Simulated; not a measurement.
**Vibrations at V_Zn-H2 in ZnO (P6_3mc)**

Aim: the vibrational modes that V_Zn-H2 brings to ZnO (P6_3mc) at charge 0. Model: a cell of 96 host atoms with 1 Zn taken out and 2 H put in, relaxed beforehand.

Main program and level: unnamed code; plane-wave PAW DFT, r2SCAN; finite-displacement force constants among the atoms nearest to a defect, the others at rest.

## Step 1: The starting structure

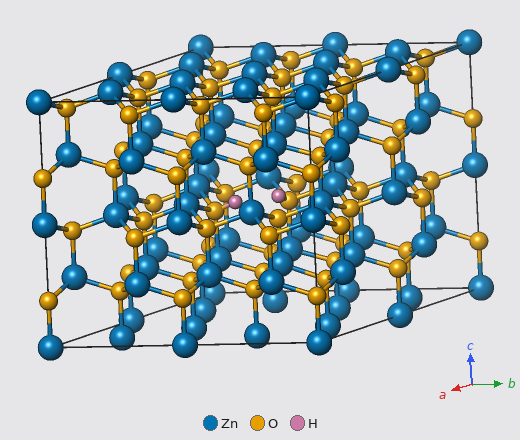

Start, viewed slightly off an axis; zinc blue, oxygen orange, hydrogen pink. Some periodic images of atoms are drawn too.

The cell holds 97 atoms: 47 Zn, 48 O and 2 H. Cell: a = 11.206 Å, b = 11.206 Å, c = 10.425 Å, α = 90.0°, β = 90.0°, γ = 120.0°. It derives from ZnO (space group P6_3mc). Nearest the centre at fractional (0.500, 0.333, 0.499): H96 at 1.07 Å, H97 at 1.07 Å, O82 at 1.94 Å, O66 at 1.94 Å, O12 at 2.00 Å, O57 at 2.01 Å, Zn85 at 3.08 Å, Zn77 at 3.17 Å.

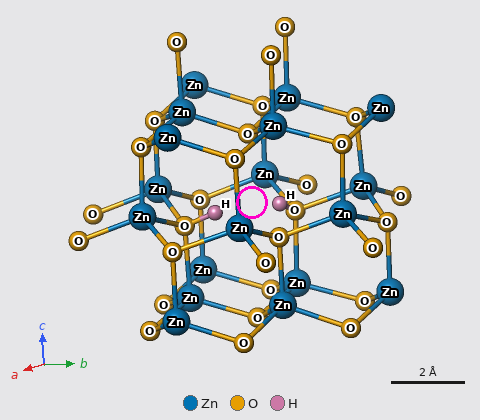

The atoms within 5 Å of the centre. A ring marks the centre wherever it is empty.

The cell's shortest repeat is 10.4 Å.

## Step 2: Vibrational modes, charge 0

Forces under small displacements give the force constants. A mode that lives on the defect needs only the atoms around it, at up to six displacements each.

The 6 atoms nearest to the defect's starting centre are displaced in turn, the others stay at rest.

phon.q0/input.yaml

```yaml
crystal:
  lattice:
    - [9.70464805, 5.60298105, 0.0]
    - [-9.70464795, 5.60298122, 0.0]
    - [0.0, 0.0, 10.42521178]
  atoms:
    - { symbol: Zn, position: [0.00034385052, 0.16708918242, 0.24926781048] }
    - { symbol: Zn, position: [0.1666925258, 1.253261e-05, 0.2485099041] }
    - { symbol: Zn, position: [0.33673809432, 0.33552440805, 0.24231443888] }
[... 1 atom line left out ...]
    - { symbol: Zn, position: [0.16341223919, 0.1625667199, 0.50356726043] }
    - { symbol: Zn, position: [0.32924485168, -0.00327511259, 0.50357792004] }
[... 1 atom line left out ...]
    - { symbol: O, position: [0.16830950146, 0.16826413703, 0.19068456925] }
    - { symbol: O, position: [0.33489895996, 0.00160029559, 0.1905908695] }
[... 1 atom line left out ...]
    - { symbol: O, position: [0.16784475421, 0.00116476008, 0.43900661483] }
    - { symbol: O, position: [0.33226944961, 0.33773003058, 0.43910865531] }
[... 2 atom lines left out ...]
    - { symbol: Zn, position: [0.33675288422, 0.33342736224, 0.7476160561] }
[... 4 atom lines left out ...]
    - { symbol: O, position: [0.1656981869, 0.16637927115, 0.69069125602] }
    - { symbol: O, position: [0.33300885936, -0.00093788705, 0.69070586131] }
[... 8 atom lines left out ...]
    - { symbol: Zn, position: [0.33405555962, 0.51097862064, 0.50276159173] }
[... 14 atom lines left out ...]
    - { symbol: O, position: [0.33256969432, 0.50030516829, 0.68997291064] }
[... 3 atom lines left out ...]
    - { symbol: Zn, position: [0.50217083018, 0.16999553931, 0.24217897674] }
[... 1 atom line left out ...]
    - { symbol: Zn, position: [0.83438424117, 0.33534705073, 0.24821578149] }
    - { symbol: Zn, position: [0.67766812645, 0.167392281, 0.50276478942] }
[... 1 atom line left out ...]
    - { symbol: O, position: [0.50084062926, 0.3341490718, 0.18493874569] }
[... 2 atom lines left out ...]
    - { symbol: O, position: [0.50443641888, 0.16551271933, 0.4390074942] }
[... 1 atom line left out ...]
    - { symbol: O, position: [0.83546752015, 0.33466120772, 0.43805800616] }
    - { symbol: Zn, position: [0.50007126844, 0.17015126305, 0.74753957447] }
[... 1 atom line left out ...]
    - { symbol: Zn, position: [0.83328943374, 0.33466092227, 0.74918775004] }
[... 3 atom lines left out ...]
    - { symbol: O, position: [0.49534316903, 0.32873063051, 0.68550602301] }
    - { symbol: O, position: [0.66693431472, 0.16591176775, 0.68997347133] }
[... 4 atom lines left out ...]
    - { symbol: Zn, position: [0.50200261772, 0.66772474137, 0.2482288028] }
    - { symbol: Zn, position: [0.6666338406, 0.49995982926, 0.25246365056] }
[... 2 atom lines left out ...]
    - { symbol: Zn, position: [0.6654056152, 0.6595203982, 0.49741820516] }
    - { symbol: Zn, position: [0.8261358792, 0.49868606117, 0.49744924159] }
[... 3 atom lines left out ...]
    - { symbol: O, position: [0.50130916194, 0.66877432335, 0.4380642475] }
    - { symbol: O, position: [0.66325889618, 0.49659451459, 0.43658231588] }
[... 1 atom line left out ...]
    - { symbol: Zn, position: [0.50132423142, 0.66665409325, 0.74919085999] }
    - { symbol: Zn, position: [0.65952271046, 0.49288479424, 0.73912885062] }
[... 5 atom lines left out ...]
    - { symbol: O, position: [0.66659943492, 0.66674410916, 0.68770526971] }
    - { symbol: O, position: [0.83338135472, 0.49995073853, 0.68772367952] }
[... 3 atom lines left out ...]
    - { symbol: H, position: [0.41810537674, 0.35216010661, 0.47681243482] }
    - { symbol: H, position: [0.51874988835, 0.25139046067, 0.47647931096] }
  host:
    repeats: [2, 2, 2]
    atoms:
      - { symbol: Zn, position: [0.0, 0.33333333, 0.49821821] }
      - { symbol: Zn, position: [0.33333333, 0.0, 0.49821821] }
      # ... 10 more atoms of the perfect host
basis:
  ecutwfc: 500
  xc_grid: 2
hamiltonian:
  xc: r2scan
kpoints:
  mp_grid: { grid: [1, 1, 1] }
scf:
  occupations: { method: fermi_dirac, width: 0.01 }
  max_iter: 80
output: {}
checkpoint:
  read: "../q0.relax_smeared.run"
  write: "../phon.q0.run"
  compress: false
  write_wavefunctions: false
  write_every: 100000
phonons:
  supercell: [1, 1, 1]
  displaced_sites: [11, 56, 65, 81, 95, 96]
```

Started as:

```bash
$ dft run input.yaml --threads 4 --pin off --max-ram 14131MiB --backend cpu --events-out ev --progress --plain --runs-dir out
```

Numbers of over 12 decimals in the logs are rounded to 6 here.

Log:

```text
[... repeated set-up lines and file paths are left out, and long positions are rounded to six places ...]
Warning: basis.xc_grid 2: finite-displacement phonons take 5 at the least, and a number is run as typed, so the frequencies can be off [figures from the program's tests cut]
Engine: dft, aarch64-unknown-linux-gnu
Pseudopotentials: kind: paw
Pseudopotential: Zn, paw, valence charge 12, recommended cutoff 500 eV (meta_gga), Zn.paw
Pseudopotential: O, paw, valence charge 6, recommended cutoff 500 eV (meta_gga), O.paw
Pseudopotential: H, paw, valence charge 1, recommended cutoff 500 eV (meta_gga), H.paw
Functional definition: r2SCAN
  parameter k0 = 0.174
  parameter k1 = 0.065
  parameter a1 = 4.9479
  exchange = r2scan_x(k0 = k0, k1 = k1, a1 = a1)
  correlation = r2scan_c
Crystal: 97 atoms, lattice volume = 1133.741 Å³
Basis set: ecut = 500 eV, 28701 PW (Γ), exchange–correlation on 180×180×160 points (8 copies of the dense FFT grid, shifted against one another)
Bands: 524, of which v1, the nominal top of the filled ones, is band 427 counted from 1 (426 counted from 0)
Symmetry: 1 space group operations
k-points: 1
Non-local potential: Zn, projectors of the file, l = 0: 2, l = 1: 2, l = 2: 3, l = 3: 1
Non-local potential: O, projectors of the file, l = 0: 2, l = 1: 2, l = 2: 1
Non-local potential: H, projectors of the file, l = 0: 2, l = 1: 1
PAW form: soft (Blöchl's): semilocal exchange-correlation on the pseudo side does not see the compensation charge
PAW frozen core: Zn, regenerated for the run's functional (the file was generated under x = pbe(κ = 0.804, μ = 0.219515), c = pbe(β = 0.066725))
PAW frozen core: O, regenerated for the run's functional (the file was generated under x = pbe(κ = 0.804, μ = 0.219515), c = pbe(β = 0.066725))
PAW one-centre angular grid: Zn, 590 points (default); XC on 261 of its mesh's 2673 points in the sphere
PAW one-centre angular grid: O, 302 points (default); XC on 160 Gauss nodes
PAW one-centre angular grid: H, 302 points (default); XC on 160 Gauss nodes
Initial density: read from a saved state, or passed on in memory by an earlier SCF of this step, an earlier step, the calling program or the single point that the run made first
Initial wavefunctions: those read from a saved state, or passed on in memory by an earlier step or the calling program
Functional: x = r2scan, c = r2scan; τ floored in thin density (d = 2e-4 eV/Å³)
iter 1 solved again at ethr=4.17e-12 eV; its pass at ethr=3.10e-3 eV (dr2=3.56e-8 eV) is discarded
SCF iter   1: F=—  HF=-183661.069595 eV  |F-HF|=—  |Δ(HF+E_count)|=         —  Δρ=1.24e-6  dr2=3.56e-8  dr2_τ=6.51e-10  ethr=4.17e-12  ⟨swp⟩=1.0  Hψ=1455  notcnv=0
preconditioner: auto → Resta (q_TF=auto, 2.602 Å⁻¹)  ε∞=6.7  [insulator: Δε(μ)=1.252 eV  Ē_g=13.512 eV  σ=0.010 eV  W_gap=1.00  n_scr=332 (ndim 8)  ℏωp=32.2 eV  f_vac=0.041  D(μ)=0.00/eV (n_scr^D=0)  ε∞_Penn≈6.7]
SCF iter   2: F=—  HF=-183661.069595 eV  |F-HF|=—  |Δ(HF+E_count)|=   1.78e-9  Δρ=8.83e-7  dr2=1.94e-8  dr2_τ=3.79e-10  ethr=4.17e-12  ⟨swp⟩=2.0  Hψ=573  notcnv=0
SCF iter   3: F=—  HF=-183661.069595 eV  |F-HF|=—  |Δ(HF+E_count)|=   3.49e-9  Δρ=6.89e-7  dr2=3.60e-9  dr2_τ=5.41e-10  ethr=2.27e-12  ⟨swp⟩=3.0  Hψ=952  notcnv=0
SCF iter   4: F=—  HF=-183661.069595 eV  |F-HF|=—  |Δ(HF+E_count)|=   1.69e-9  Δρ=1.12e-7  dr2=1.05e-10  dr2_τ=2.18e-10  ethr=1.00e-12  ⟨swp⟩=2.0  Hψ=949  notcnv=0
SCF iter   5: F=-183661.069595 eV  HF=-183661.069595 eV  |F-HF|=1.16e-10  |Δ(HF+E_count)|=  2.33e-10  Δρ=4.46e-8  dr2=2.73e-11  dr2_τ=1.13e-12  ethr=1.00e-12  ⟨swp⟩=5.0  Hψ=1762  notcnv=0
SCF 1 converged in 5 iterations: F = -183661.069595 eV  dr2 = 2.73e-11
[...]
SCF 2 converged in 2 iterations: F = -183661.069595 eV  dr2 = 1.40e-11
[...]
SCF 3 converged in 10 iterations: F = -183661.069516 eV  dr2 = 1.13e-12
[...]
SCF 8 converged in 5 iterations: F = -183661.069530 eV  dr2 = 3.56e-12
[...]
SCF 9 converged in 9 iterations: F = -183661.069513 eV  dr2 = 3.89e-12
[...]
SCF 10 converged in 4 iterations: F = -183661.069520 eV  dr2 = 2.69e-12
[...]
SCF 11 converged in 10 iterations: F = -183661.069547 eV  dr2 = 7.46e-13
[...]
SCF 12 converged in 4 iterations: F = -183661.069544 eV  dr2 = 3.38e-12
[...]
SCF 13 converged in 9 iterations: F = -183661.069548 eV  dr2 = 4.71e-12
[...]
SCF 14 converged in 4 iterations: F = -183661.069589 eV  dr2 = 3.44e-12
[...]
SCF 34 converged in 5 iterations: F = -183661.069548 eV  dr2 = 2.44e-12
[...]
SCF 35 converged in 9 iterations: F = -183661.069569 eV  dr2 = 2.08e-12
[...]
SCF 36 converged in 5 iterations: F = -183661.069582 eV  dr2 = 5.52e-12
[...]
SCF 37 converged in 9 iterations: F = -183661.069537 eV  dr2 = 2.92e-12
[...]
SCF 38 converged in 5 iterations: F = -183661.069561 eV  dr2 = 3.10e-12
SCF converged after 2 iterations
Free energy (F): -183661.069595 eV
Harris-Foulkes:  -183661.069595 eV  (|F-HF|=5.82e-11)
Internal energy: -183661.069595 eV  (E = F + TS)
E sigma→0 (E₀):  -183661.069595 eV
Fermi energy:    7.476747 eV
--- Per-component energies (eV) ---
  E_band       = 1024.657894
  E_kinetic    = 14606.163686
  E_local      = -95732.525093  (includes V_loc(G=0)·N_el)
  E_nonlocal   = 31604.223944
  E_hartree    = 39527.997885
  E_xc         = -9319.365432
  E_vxc        = -7549.964526  (∫ρ·V_xc dr)
  E_paw        = -94847.313567  (= ΣΔE_a)
  E_vpaw       = -21418.105595  (= ΣTr[D̂ρ^β])
  E_aug_tail   = 0.043891  (compensation charges beyond the density's cutoff)
  E_vtau       = 458.826175  (kinetic-family band-sum trace: ∫τ·v_τ [+ j·A + Jᵃ·Aᵃ] dr)
  E_ewald      = -69490.178666
  E_core_change = -10.116244  (= ΣΔE_core)
  E_smearing   = -0.000000  (= −TS)
  E_closure    = -0.000000  (closes the sum)
  Σ components = -183661.069595   (vs F -183661.069595, Δ=0.00e0)
--- Forces (eV/Å), atoms counted from 1 ---
  atom   1  Zn     0.00036583    -0.00045282     0.00045095
  atom   2  Zn    -0.00022350     0.00148644     0.00377860
  [... 9 atoms left out ...]
  atom  12  O      0.00521282     0.00113857     0.00538254
  [... 44 atoms left out ...]
  atom  57  O     -0.00795473    -0.00234661     0.00189784
  [... 2 atoms left out ...]
  atom  60  Zn    -0.00179360     0.00012889    -0.00663278
  [... 5 atoms left out ...]
  atom  66  O     -0.00102496     0.00268380     0.00719435
  [... 9 atoms left out ...]
  atom  76  Zn     0.00105798    -0.00276339     0.00153627
  atom  77  Zn    -0.00136558    -0.00015533     0.00030632
  [... 4 atoms left out ...]
  atom  82  O     -0.00053401    -0.00263387    -0.00489486
  [... 2 atoms left out ...]
  atom  85  Zn    -0.00038837    -0.00110154    -0.00085595
  [... 10 atoms left out ...]
  atom  96  H     -0.00135875     0.00045966    -0.00825553
  atom  97  H      0.00216149     0.00368576    -0.00484430
  max |Σ_I F_I| component: 1.19e-1 eV/Å
--- Band table (eV) ---
  k-point 0: bands = ["-13.9201", "-13.7960", "-12.2691", "-11.9736", [... 516 left out ...] "17.0267", "17.0280", "17.0619", "17.0648"]
--- Phonons: 36 displaced members + reference (amplitude 0.0025 Å, Σ member SCF iterations 250) ---
  symmetry images taken by strict's conditions (phonons.symmetry_images: auto; settled by no image being taken that strict refuses)
  force constants formed among 6 of 97 sites (O 11, O 56, O 65, O 81, H 95, H 96); the other 91 at rest. The modes move the named sites alone.
  the frequencies, the zero-point energy and the sums are of the block with the acoustic sum rule laid on its rows. Row sums over every site: 2.2e-1 eV/Å² at the most
  transpose residual: 4.4e-4 eV/Å²
  largest component of a force at the reference: 8.3e-3 eV/Å on a named site, 9.3e-3 eV/Å on a site at rest
  frequencies among the named sites at Γ of the cell (cm⁻¹): 254.23 288.74 308.75 326.28 334.93 362.20 376.38 389.68 505.20 506.71 524.84 524.89 684.10 789.79 856.10 1029.79 3571.24 3598.03
  unstable modes among the named sites: 0
  frequencies as built, with no sum rule (cm⁻¹): 253.58 288.56 308.40 325.90 331.60 358.93 375.71 389.32 505.01 506.82 524.60 524.97 683.60 789.46 859.01 1032.18 3572.39 3599.18
  zero-point energy: 0.944255 eV/cell   skipped modes (ω ≤ 0): 0
  not written: the harmonic force-constant file, the file of eigenvectors (these modes' are written with the force constants), the density of states and the dispersion, which are of every site
```

Elapsed: 16 min, on 4 threads of Arm Neoverse V2, shared host; peak memory 2.8 GiB; 64 min of CPU time.

Frequencies (cm⁻¹): 254, 289, 309, 326, 335, 362, 376, 390, 505, 507, 525, 525, 684, 790, 856, 1030, 3571, 3598.

The highest modes, neighbours within 0.3 cm⁻¹ together, with the atoms that hold the largest share of the mass-weighted motion:

```tsv
mode (cm⁻¹)	modes	mostly on	share
3598	1	2 H atoms	0.94
3571	1	2 H atoms	0.94
1030	1	2 H atoms	0.97
856	1	2 H atoms	0.95
790	1	2 H atoms	0.87
684	1	2 H atoms	0.78
525	2	2 O atoms	0.99
507	1	2 O atoms	0.99
505	1	O82	0.85
390	1	2 O atoms	0.97
376	1	2 O atoms	0.96
```

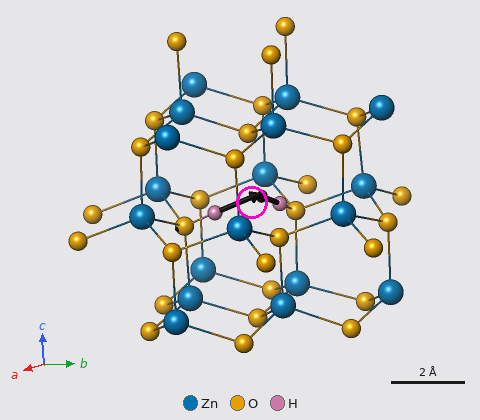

Displacements in the mode at 3598 cm⁻¹; arrows are exaggerated. A ring marks the centre wherever it is empty.

The same force constants with one atom's mass changed (harmonic; one of equivalent atoms and modes; a selection: the three modes with most weight on each atom were tried, and rows pass where the shift fits the atom's share).

```tsv
atom	mass (u)	new mass (u)	mode (cm⁻¹)	with the new mass (cm⁻¹)	old over new
O82	15.999	17.999	505	478	1.056
O82	15.999	17.999	309	301	1.026
```

## Step 3: What came out

```yaml
atoms_displaced: 6
highest_modes: 3598, 3571, 1030, 856 cm⁻¹
highest_mode_lies_on: 2 H atoms, share 0.94
```

In words: The highest mode among the displaced atoms lies at 3598 cm⁻¹, with a share of 0.94 on 2 H atoms. More than 3 % above the host's highest zone-centre mode (535 cm⁻¹, from a linear-response run of the host's unit cell, which may be at another functional or a lower cutoff, so it is good to some per cent) lie 3598 cm⁻¹ (2 H atoms), 3571 cm⁻¹ (2 H atoms), 1030 cm⁻¹ (2 H atoms), 856 cm⁻¹ (2 H atoms), 790 cm⁻¹ (2 H atoms), 684 cm⁻¹ (2 H atoms). A mode above the host's spectrum can't spread into the crystal, and holding atoms can only lower the highest mode, so that one is local unless the host has higher modes off the zone centre. In the relaxed cell the nearest neighbours of H97 are O57 at 0.97 Å, H96 at 1.95 Å and O66 at 2.41 Å. The highest mode is shared by several hydrogen atoms, so no shift for one replaced atom is given for it. Limits: harmonic modes at zero temperature, the far atoms held, one cell of 97 atoms sampled at the zone centre, and r2SCAN's own bond lengths, which move frequencies by a few per cent. The run warns that the grid of the exchange–correlation energy is coarse for finite displacements.

[Logs are printed without paths, hosts, clocks, repeated set-up lines and the standing remarks that a program may print on its own settings, such as how far it seeks lower states.]

[Hosts, paths, dates, database ids (printed as entryN), source tags and the programs' standing remarks are cut or masked in the printed files.]

[For some hosts the program warned that the k-mesh of the response run may be too coarse for force constants and the static dielectric constant; such warnings are not shown here.]
